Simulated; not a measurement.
BH$_{3}$Se$_{2}$: several calculations on one system

## 1. Relaxation

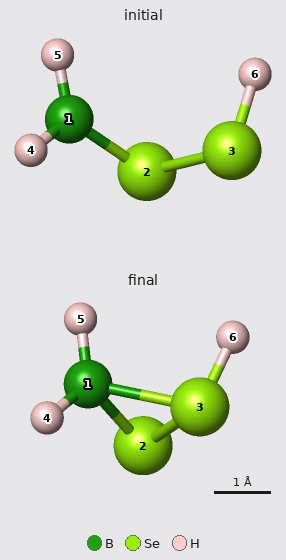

The structure of BH3Se2 before (top) and after (bottom) a relaxation, at one scale.

Style: ball-and-stick. Shown face on.

The run was meant to prepare an end point of a later path (torsion) calculation, from a guessed geometry; whether the relaxed structure still is that end point isn't judged here.

Method: RKS PBE0-D4/def2-SVPD.

Input file:
```yaml
crystal:
  periodic: [false, false, false]
  atoms:
    - { symbol: B, position_ang: [-0.457, 0.1704, -1.0263] }
    - { symbol: Se, position_ang: [-0.1601, -1.4633, 0.0173] }
    - { symbol: Se, position_ang: [0.1317, -0.1706, 1.9792] }
    - { symbol: H, position_ang: [-1.5306, 0.6481, -1.1329] }
    - { symbol: H, position_ang: [0.394, 0.7811, -1.5667] }
    - { symbol: H, position_ang: [1.6641, -0.0297, 1.6832] }
basis:
  gaussian: { orbitals: def2-SVPD }
hamiltonian:
  xc: pbe0
  dispersion: d4
relax:
  f_tol: 0.015
  max_steps: 40
```

Command:
```bash
dft run input.yaml --threads 2 --pin off --max-ram 3072MiB --backend cpu --events-out ev --progress --plain --runs-dir out
```

Question: What changed between the two?

Answer: After 7 accepted moves (8 points after the start) the energy has fallen by 73.3 kJ/mol. The largest force component goes from 1.6 to 0.0024 eV/Å. The line search rejected the trial step at point 4 of the run, counted from 0. Se3 moves most after the best rigid fit: 0.60 Å. By element the largest moves are Se 0.60 Å, H 0.42 Å, B 0.37 Å. Near-neighbour distances that change, for instance: B1–Se3 3.082 → 2.139 Å, Se3–H6 1.567 → 1.479 Å, B1–Se2 1.961 → 2.044 Å, Se2–Se3 2.368 → 2.341 Å. Among the angles between lasting bonds that change: B1–Se2–Se3 90.3° → 57.9°, H4–B1–H5 113.9° → 123.1°, Se2–B1–H5 124.5° → 116.5°.

## 2. Relaxation

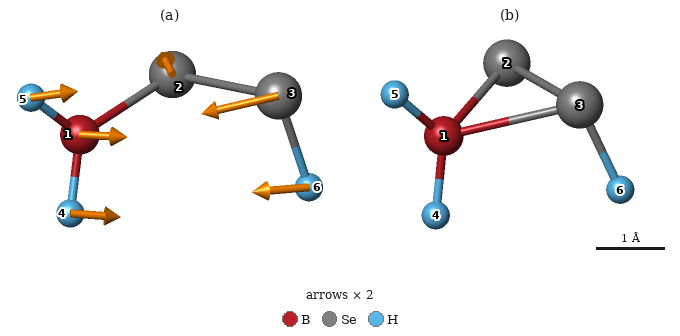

The structure of BH$_{3}$Se$_{2}$ before (left) and after (right) a relaxation, at one scale. The orange arrows give the displacements, 2 times their true length.

Style: ball-and-stick. Shown face on.

The run was meant to prepare an end point of a later path (torsion) calculation, from a guessed geometry; whether the relaxed structure still is that end point isn't judged here.

Method: RKS PBE0-D4/def2-SVPD.

Input
```yaml
crystal:
  periodic: [false, false, false]
  atoms:
    - { symbol: B, position_ang: [-0.457, 0.1704, -1.0263] }
    - { symbol: Se, position_ang: [-0.1601, -1.4633, 0.0173] }
    - { symbol: Se, position_ang: [0.1317, -0.1706, 1.9792] }
    - { symbol: H, position_ang: [-1.5306, 0.6481, -1.1329] }
    - { symbol: H, position_ang: [0.394, 0.7811, -1.5667] }
    - { symbol: H, position_ang: [-1.39564, -0.2891, 2.3092] }
basis:
  gaussian: { orbitals: def2-SVPD }
hamiltonian:
  xc: pbe0
  dispersion: d4
relax:
  f_tol: 0.015
  max_steps: 40
output:
  orbitals: {}
```

Launched with:
```bash
dft run input.yaml --threads 2 --pin off --max-ram 3072MiB --backend cpu --events-out ev --progress --plain --runs-dir out
```

**Summarise the run.**

The atom that moves furthest after the best rigid fit is Se3 (0.59 Å). By element the largest moves are Se 0.59 Å, H 0.45 Å, B 0.37 Å. Among the contacts that change: B1–Se3 3.082 → 2.140 Å, Se3–H6 1.567 → 1.479 Å, B1–Se2 1.961 → 2.043 Å, Se2–Se3 2.368 → 2.342 Å. Bond angles that change, for instance: B1–Se2–Se3 90.3° → 57.9°, H4–B1–H5 113.9° → 123.1°, Se2–B1–H5 124.5° → 116.0°. Over 6 accepted moves (8 points after the start) the energy falls by 17.6 kcal/mol. Largest force component: 1.9 eV/Å at the start, 0.011 eV/Å at the end. The line search rejected the trial steps at points 4, 6 of the run, counted from 0.

## 3. Path

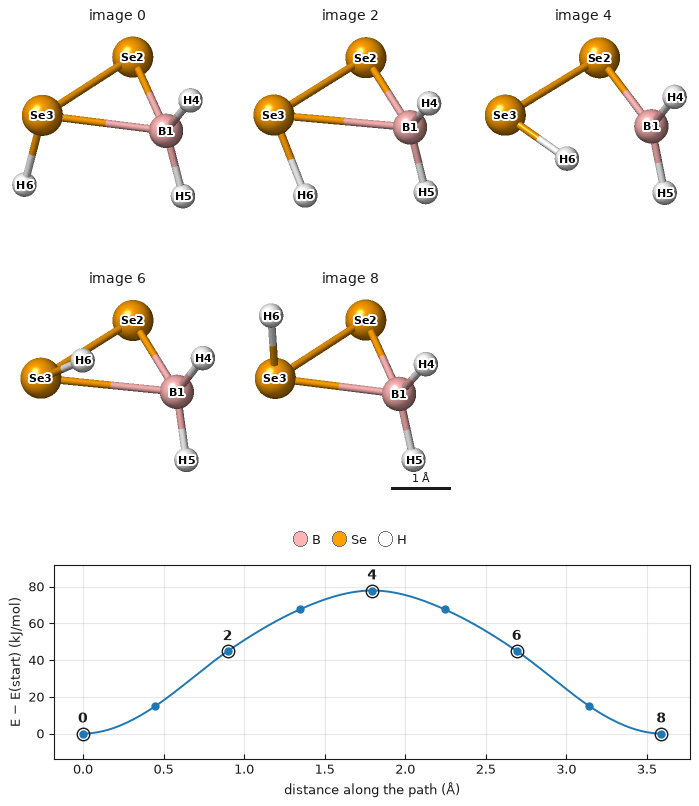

NEB run on BH3Se2. Images are numbered from 0 (start) to 8 (end). Style: ball-and-stick. Shown at a tilt.

These are results of RKS PBE0-D4/def2-SVPD, not measurements. Set-up: 7 movable images; climbing image; force threshold 0.05 eV/Å; iteration limit 60; starting path by image-dependent pair potential.

> Read off the barrier and say what moves.

The motion is a rotation about the Se2–Se3 bond. No bond forms or breaks between the ends. Bond angles that change up to the highest image, for instance: B1–Se2–Se3 57.9° → 69.7°, Se2–Se3–H6 97.9° → 92.4°. The barrier is about 77.9 kJ/mol in both directions, with image 4 at the top; the ends have the same energy. The band converged in 9 iterations. The largest component of the band force went from 4.2 to 0.028 eV/Å. The climbing image converged on the top of the path. Its vibrational analysis gives one imaginary mode (419i cm⁻¹), as a transition state must have.

Wall time of the runs: PBE0-D4/def2-SVPD relaxation (2 runs, 6 atoms), 26 to 28 s each; PBE0-D4/def2-SVPD vibrational analysis, 72 s; PBE0-D4/def2-SVPD path search (6 atoms), 3 min. They ran on 2 threads of Intel Xeon Platinum 8488C (Sapphire Rapids). Each time covers all that its run computed. The hosts were shared, so the times are rough. The program was a development build.
